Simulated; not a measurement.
## Run report: C₃H₉Ga, geometry relaxation

- system: C₃H₉Ga, SMILES C[Ga](C)C
- method: wB97X-V/def2-SVP, RKS

The geometry comes from this level: PBE0-D4/def2-TZVP. Figures and captions count atoms from 1; the log counts them from 0 in places.

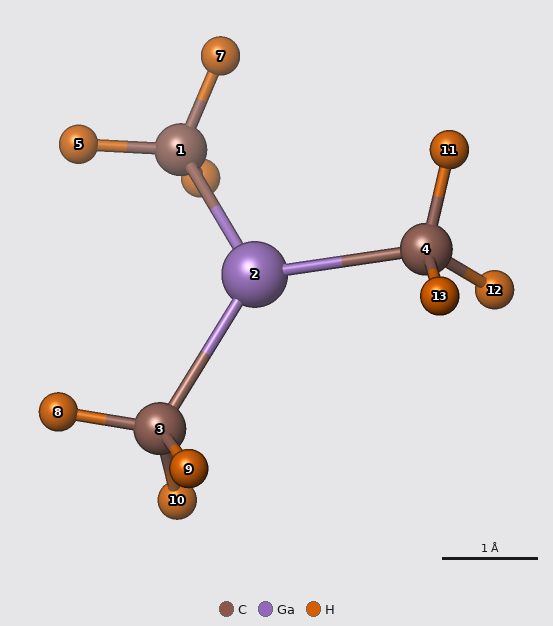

*The input geometry (ball-and-stick view, seen at a tilt; atoms are numbered from 1 in the order of the input). Sticks mark near contacts.*

Bond lengths as drawn: C–Ga 1.98 Å and C–H 1.09 to 1.10 Å.

**Input file**
```yaml
crystal:
  periodic: [false, false, false]
  atoms:
    - symbol: C
      position_ang: [-0.386610, 1.662740, -0.990030]
    - symbol: Ga
      position_ang: [0.030950, -0.015220, -0.033330]
    - symbol: C
      position_ang: [1.404300, -0.017040, 1.387570]
    - symbol: C
      position_ang: [-0.984810, -1.662120, -0.433110]
    - symbol: H
      position_ang: [0.495980, 2.295540, -1.105570]
    - symbol: H
      position_ang: [-1.118900, 2.235600, -0.410630]
    - symbol: H
      position_ang: [-0.822360, 1.479540, -1.974110]
    - symbol: H
      position_ang: [2.207150, 0.693340, 1.179140]
    - symbol: H
      position_ang: [1.838150, -1.007150, 1.540450]
    - symbol: H
      position_ang: [0.944020, 0.286540, 2.334210]
    - symbol: H
      position_ang: [-1.317660, -1.695390, -1.472580]
    - symbol: H
      position_ang: [-1.882270, -1.692900, 0.194460]
    - symbol: H
      position_ang: [-0.407960, -2.563490, -0.216480]
basis:
  gaussian:
    orbitals: def2-SVP
hamiltonian:
  xc: {name: wB97X-V}
relax: {}
```

Machine: 8 threads of AMD EPYC (Zen 5), 32 GiB of memory available, shared host.

Command:
```bash
dft run job.yaml --threads 8 --pin off --max-ram 17400MiB --events-out events.jsonl --progress --plain --runs-dir runs
```

**The program's output**
```
The last accepted step is kept in runs//last_step.txt (removed where the run ends without a failure and the disk answers)
Functional definition: wB97X-V
  name "wB97X-V"
  parameter omega = 0.3/bohr
  parameter cx = 0.167
  parameter cx1 = 0.603
  parameter cx2 = 1.194
  parameter css0 = 0.556
  parameter css1 = -0.257
  parameter cos0 = 1.219
  parameter cos1 = -1.850
  parameter b = 6.0
  parameter c = 0.01
  exchange = spin_sum(e_x_unif_sr(omega)*poly(b97_u_x, 1 - cx, cx1, cx2)) + cx*exact_x_sr(omega) + exact_x_lr(omega)
  correlation = spin_sum(e_c_pw_same_spin*poly(b97_u_same, css0, css1))
      + integral(e_c_pw_opposite_spin*poly(b97_u_opposite, cos0, cos1)) + vv10(b, c)
1323 factors; integrals over basis functions are off by at most 3.2e-4 eV
412 factors; integrals over basis functions are off by at most 4.3e-7 eV
mean field evaluation 1: about -55615.5269 eV, gradient 5.1e1 eV
mean field evaluation 2: about -55618.4217 eV, gradient 3.9e1 eV
mean field evaluation 4: about -55621.3600 eV, gradient 1.1e0 eV
mean field evaluation 8: about -55621.3755 eV, gradient 7.8e-3 eV
mean field -55621.37553259 eV, -2044.0478493002 hartree, gradient 8.7e-5 eV, S^2 0.000000; 0 other end points of the search recorded, 0 dependent functions left out
the calculation of the forces begins
reference -55621.37553063 eV, -2044.0478492280 hartree; 29, 29 occupied and 90, 90 virtual orbitals, 1323 factors
relax step   1: F+E_penalty+E_count = -55621.37553259 eV  Δ(F+E_penalty+E_count) = +0.000e0 eV  max|allowed force component| = 3.532e-1 eV/Å  Δτ_max = 0.0000 Å  (25 SCF iters, accepted)
these checks for a lower state are left out or cut short: starts, cluster_reference, orbital_swaps, neighbouring_geometries, increment
1323 factors; integrals over basis functions are off by at most 3.4e-4 eV
412 factors; integrals over basis functions are off by at most 4.3e-7 eV
mean field evaluation 16: about -55621.3806 eV, gradient 1.4e-3 eV
mean field -55621.39132968 eV, -2044.0484298326 hartree, gradient 5.4e-5 eV, S^2 0.000000; 0 other end points of the search recorded, 0 dependent functions left out
the calculation of the forces begins
reference -55621.39132771 eV, -2044.0484297603 hartree; 29, 29 occupied and 90, 90 virtual orbitals, 1323 factors
relax step   2: F+E_penalty+E_count = -55621.39132968 eV  Δ(F+E_penalty+E_count) = -1.580e-2 eV  max|allowed force component| = 1.161e-1 eV/Å  Δτ_max = 0.0091 Å  (28 SCF iters, accepted)
these checks for a lower state are left out or cut short: starts, cluster_reference, orbital_swaps, neighbouring_geometries, increment
1323 factors; integrals over basis functions are off by at most 3.4e-4 eV
412 factors; integrals over basis functions are off by at most 4.3e-7 eV
mean field -55621.39263548 eV, -2044.0484778198 hartree, gradient 1.6e-5 eV, S^2 0.000000; 0 other end points of the search recorded, 0 dependent functions left out
the calculation of the forces begins
reference -55621.39263351 eV, -2044.0484777474 hartree; 29, 29 occupied and 90, 90 virtual orbitals, 1323 factors
relax step   3: F+E_penalty+E_count = -55621.39263548 eV  Δ(F+E_penalty+E_count) = -1.306e-3 eV  max|allowed force component| = 1.163e-2 eV/Å  Δτ_max = 0.0045 Å  (25 SCF iters, accepted)
these checks for a lower state are left out or cut short: starts, cluster_reference, orbital_swaps, neighbouring_geometries, increment
1323 factors; integrals over basis functions are off by at most 3.4e-4 eV
412 factors; integrals over basis functions are off by at most 4.3e-7 eV
mean field -55621.39264644 eV, -2044.0484782225 hartree, gradient 1.6e-5 eV, S^2 0.000000; 0 other end points of the search recorded, 0 dependent functions left out
the calculation of the forces begins
reference -55621.39264447 eV, -2044.0484781501 hartree; 29, 29 occupied and 90, 90 virtual orbitals, 1323 factors
relax step   4: F+E_penalty+E_count = -55621.39264644 eV  Δ(F+E_penalty+E_count) = -1.096e-5 eV  max|allowed force component| = 2.601e-3 eV/Å  Δτ_max = 0.0009 Å  (22 SCF iters, accepted)
1323 factors; integrals over basis functions are off by at most 3.4e-4 eV
412 factors; integrals over basis functions are off by at most 4.3e-7 eV
mean field evaluation 32: about -55615.6894 eV, gradient 5.1e1 eV
```

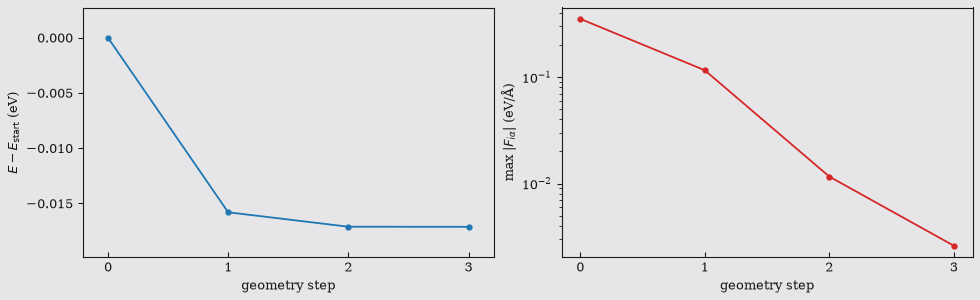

*Progress of the relaxation, step by step (the first geometry is step 0 here and step 1 in the log).*

The largest moves after the best rigid fit, 0.014 Å, are those of H7, H11 and H13. Largest moves by element: H 0.014 Å, Ga 0.003 Å, C 0.002 Å. Among the contacts that change: C1–H5 1.092 → 1.103 Å, C1–H6 1.096 → 1.106 Å. The energy falls by 0.017 eV in 3 geometry steps. Largest force component: 0.35 eV/Å at the start, 0.0026 eV/Å at the end. (Atoms are counted from 1 in the order of the input.)

```
mean field -55621.39264644 eV, -2044.0484782225 hartree, gradient 1.6e-5 eV, S^2 0.000000; 1 other end points of the search recorded, 0 dependent functions left out
the calculation of the forces begins
reference -55621.39264447 eV, -2044.0484781501 hartree; 29, 29 occupied and 90, 90 virtual orbitals, 1323 factors
Total energy: -55621.39264447 eV, -2044.0484781501 hartree
Atom 0 at    -0.385526     1.661874    -0.990385 Å, force     0.000095    -0.002601     0.001314 eV/Å
Atom 1 at     0.032787    -0.016567    -0.035571 Å, force     0.001697    -0.000857    -0.001841 eV/Å
Atom 2 at     1.404768    -0.017023     1.386161 Å, force    -0.002064     0.000094    -0.002008 eV/Å
Atom 3 at    -0.983769    -1.662803    -0.434295 Å, force     0.001744     0.002300     0.000773 eV/Å
Atom 4 at     0.502167     2.305104    -1.110150 Å, force    -0.000736    -0.000387     0.000162 eV/Å
Atom 5 at    -1.122730     2.241498    -0.404252 Å, force     0.000314     0.000597    -0.000411 eV/Å
Atom 6 at    -0.829722     1.484698    -1.983606 Å, force     0.000231     0.000400     0.000931 eV/Å
Atom 7 at     2.217034     0.700380     1.182332 Å, force    -0.000714    -0.000505     0.000354 eV/Å
Atom 8 at     1.846417    -1.014161     1.547179 Å, force    -0.000362     0.000878     0.000124 eV/Å
Atom 9 at     0.940237     0.289405     2.341838 Å, force     0.000663    -0.000086     0.000252 eV/Å
Atom 10 at    -1.323104    -1.702121    -1.482637 Å, force     0.000075    -0.000014     0.000898 eV/Å
Atom 11 at    -1.890674    -1.693409     0.197890 Å, force    -0.000212    -0.000523    -0.000474 eV/Å
Atom 12 at    -0.407908    -2.576887    -0.214513 Å, force    -0.000731     0.000703    -0.000075 eV/Å
Dipole moment:    -0.011044     0.004926     0.011629 e Å
```

**Trajectory as extended XYZ (Å, eV, eV/Å), 4 frames, from step=1 to step=4**
```
13
Properties=species:S:1:pos:R:3:forces:R:3 step=1 energy=-55621.37553
C    -0.3866    1.6627   -0.9900    0.0930  -0.3532   0.1904
Ga    0.0309   -0.0152   -0.0333   -0.0066   0.0022   0.0066
C     1.4043   -0.0170    1.3876   -0.2788  -0.0039  -0.3033
C    -0.9848   -1.6621   -0.4331    0.2193   0.3388   0.0755
H     0.4960    2.2955   -1.1056    0.2861   0.2206  -0.0441
H    -1.1189    2.2356   -0.4106   -0.2310   0.1866   0.1778
H    -0.8224    1.4795   -1.9741   -0.1477  -0.0468  -0.3309
H     2.2071    0.6933    1.1791    0.2733   0.2340  -0.0571
H     1.8381   -1.0071    1.5405    0.1529  -0.3259   0.0622
H     0.9440    0.2865    2.3342   -0.1385   0.0953   0.3025
H    -1.3177   -1.6954   -1.4726   -0.1179  -0.0226  -0.3440
H    -1.8823   -1.6929    0.1945   -0.2853  -0.0163   0.1950
H    -0.4080   -2.5635   -0.2165    0.1814  -0.3088   0.0694
13
Properties=species:S:1:pos:R:3:forces:R:3 step=2 energy=-55621.39133
C    -0.3861    1.6627   -0.9906    0.0314  -0.1161   0.0600
Ga    0.0314   -0.0157   -0.0339    0.0028  -0.0015  -0.0030
C     1.4050   -0.0171    1.3872   -0.0892  -0.0022  -0.1006
C    -0.9845   -1.6628   -0.4338    0.0735   0.1096   0.0230
H     0.5012    2.3021   -1.1078    0.0675   0.0611  -0.0142
H    -1.1229    2.2395   -0.4065   -0.0607   0.0555   0.0413
H    -0.8265    1.4816   -1.9816   -0.0381  -0.0037  -0.0837
H     2.2142    0.6985    1.1801    0.0718   0.0573  -0.0073
H     1.8434   -1.0132    1.5441    0.0425  -0.0787   0.0219
H     0.9411    0.2887    2.3401   -0.0292   0.0244   0.0838
H    -1.3215   -1.6986   -1.4801   -0.0336  -0.0123  -0.0848
H    -1.8883   -1.6933    0.1980   -0.0776  -0.0115   0.0479
H    -0.4063   -2.5724   -0.2153    0.0390  -0.0818   0.0157
13
Properties=species:S:1:pos:R:3:forces:R:3 step=3 energy=-55621.39263
C    -0.3857    1.6622   -0.9905    0.0035  -0.0116   0.0045
Ga    0.0330   -0.0165   -0.0357   -0.0035   0.0009   0.0033
C     1.4049   -0.0170    1.3865   -0.0075  -0.0005  -0.0106
C    -0.9841   -1.6629   -0.4342    0.0084   0.0100   0.0014
H     0.5021    2.3053   -1.1096   -0.0006   0.0021  -0.0012
H    -1.1234    2.2416   -0.4049   -0.0001   0.0008   0.0001
H    -0.8291    1.4843   -1.9839   -0.0003   0.0024  -0.0009
H     2.2171    0.7003    1.1821    0.0016  -0.0001   0.0019
H     1.8462   -1.0144    1.5470    0.0017   0.0003   0.0019
H     0.9406    0.2894    2.3422    0.0002   0.0001   0.0007
H    -1.3234   -1.7017   -1.4825   -0.0013  -0.0022  -0.0003
H    -1.8907   -1.6939    0.1983   -0.0007  -0.0003  -0.0001
H    -0.4076   -2.5766   -0.2148   -0.0016  -0.0019  -0.0006
13
Properties=species:S:1:pos:R:3:forces:R:3 step=4 energy=-55621.39265
C    -0.3855    1.6619   -0.9904    0.0001  -0.0026   0.0013
Ga    0.0328   -0.0166   -0.0356    0.0017  -0.0009  -0.0018
C     1.4048   -0.0170    1.3862   -0.0021   0.0001  -0.0020
C    -0.9838   -1.6628   -0.4343    0.0017   0.0023   0.0008
H     0.5022    2.3051   -1.1101   -0.0007  -0.0004   0.0002
H    -1.1227    2.2415   -0.4043    0.0003   0.0006  -0.0004
H    -0.8297    1.4847   -1.9836    0.0002   0.0004   0.0009
H     2.2170    0.7004    1.1823   -0.0007  -0.0005   0.0004
H     1.8464   -1.0142    1.5472   -0.0004   0.0009   0.0001
H     0.9402    0.2894    2.3418    0.0007  -0.0001   0.0003
H    -1.3231   -1.7021   -1.4826    0.0001   0.0000   0.0009
H    -1.8907   -1.6934    0.1979   -0.0002  -0.0005  -0.0005
H    -0.4079   -2.5769   -0.2145   -0.0007   0.0007  -0.0001
```

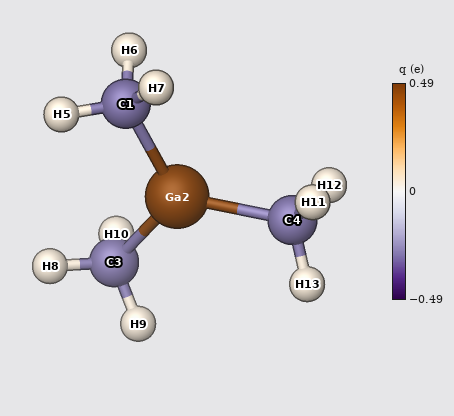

*Mulliken charges, as the colour of each atom (ball-and-stick view, seen at a tilt; atoms are numbered from 1 in the order of the input; Mulliken charges depend strongly on the basis).*

By element: C −0.29, Ga +0.47 and H +0.04 e.

**Key numbers**

| quantity | value |
| --- | --- |
| outcome | converged |
| total energy | −2044.048478 hartree |
| basis functions | 119 |
| largest force | 0.003 eV/Å |
| SCF solution under orbital rotations | stable |
| dipole moment | 0.08 D |
| wall time | 6.3 s (CPU time 42 s) |
| peak memory | 0.46 GiB |
